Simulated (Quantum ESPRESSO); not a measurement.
# FePt: moments and energy under compression and expansion

FePt in the tetragonal space group P4/mmm, a = 2.724 Å and c = 3.713 Å. Two magnetic states were followed over a range of volumes, calculated in Quantum ESPRESSO with the PBE functional (a plane-wave cutoff of 544 eV and 14 × 14 × 14 k-points); the cell was scaled and nothing relaxed.

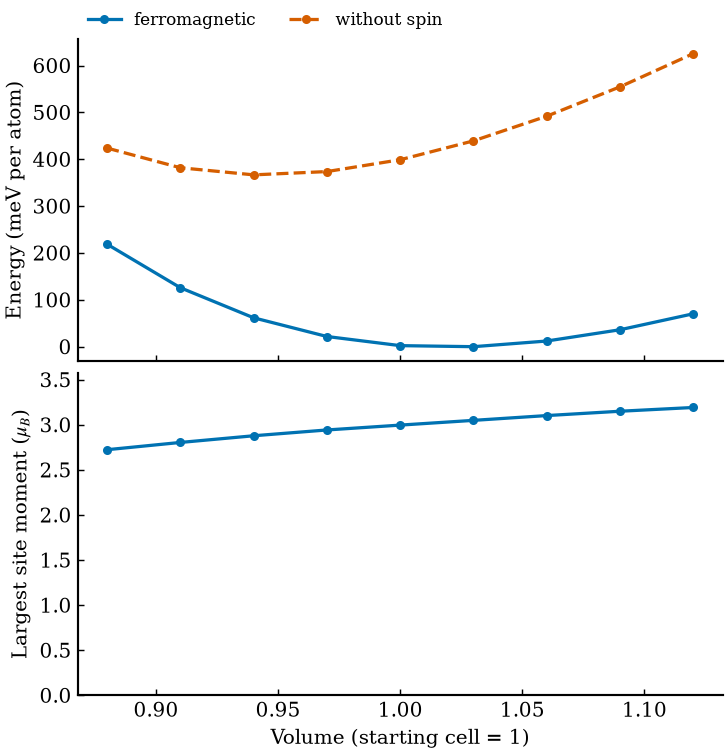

Of the states tried, the ferromagnetic one is lowest at every volume. In the ferromagnetic state the largest moment grows from 2.72 to 3.19 μB as the cell expands from 0.88 to 1.12. The magnetic state wants more room: its energy is lowest near 1.02, that without spin near 0.95. This is the magnetovolume effect. In experiment too, the crystal is a ferromagnet.

Wall times in the study that this comes from, which may hold more runs than are used here (Quantum ESPRESSO's pw.x, SCF, FePt, 2 atoms, k-mesh 14×14×14, cutoff 544.2 eV), all on 4 MPI ranks of Arm Neoverse V1, shared host:

| level | runs | wall time |
| --- | --- | --- |
| PBE, spin-polarised | 9 | 37 to 67 s each |
| PBE | 9 | 18 to 34 s each |

[This study's Quantum ESPRESSO runs used version 7.5.]
